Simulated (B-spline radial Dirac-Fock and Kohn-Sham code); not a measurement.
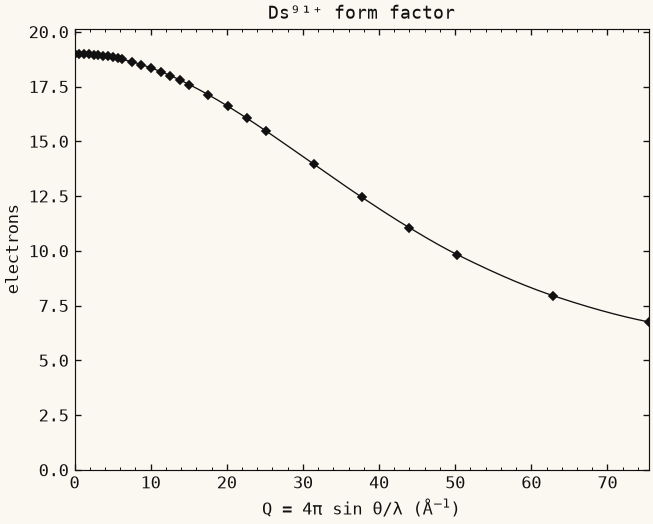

The X-ray form factor f against Q. System: the ion Ds⁹¹⁺ in the configuration [Ar] 3d1. Computed with a B-spline radial code: the spherical Dirac–Fock density (average of configuration).

Q: Where has f fallen to half its forward value?

A: Near Q = 52.5 Å⁻¹.
